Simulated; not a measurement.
# The band structure of 1T-GeS₂ monolayer

1T-GeS₂ monolayer, with a = 3.414 Å in the plane. The plot shows bands computed with PBE (a plane-wave cutoff of 420 eV and 18 × 18 × 1 k-points). Zero is the top of the valence band.

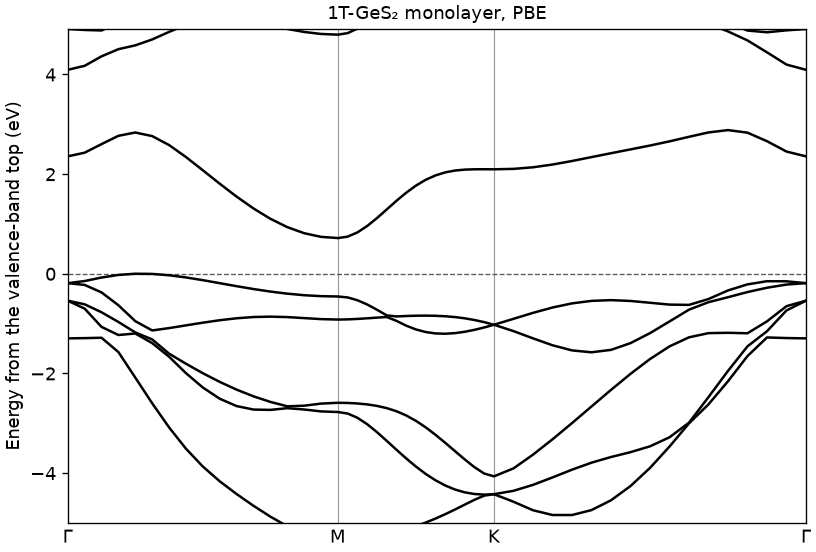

Along this path the valence-band top lies between Γ and M (about 25 % of the way from Γ) and the conduction-band bottom at M. That makes an indirect gap of 0.72 eV. Vertical transitions start at 1.17 eV, at M. Gaps from PBE tend to fall short of measured ones, often by a third or more. The run leaves out spin–orbit coupling, which splits some of these bands by up to a few tenths of an eV.

The run (SCF, bands and DOS, PBE-D3(BJ), GeS2, 3 atoms, k-mesh 18×18×1, cutoff 420 eV) took 12 s on 2 threads of Arm Neoverse V1, shared host.
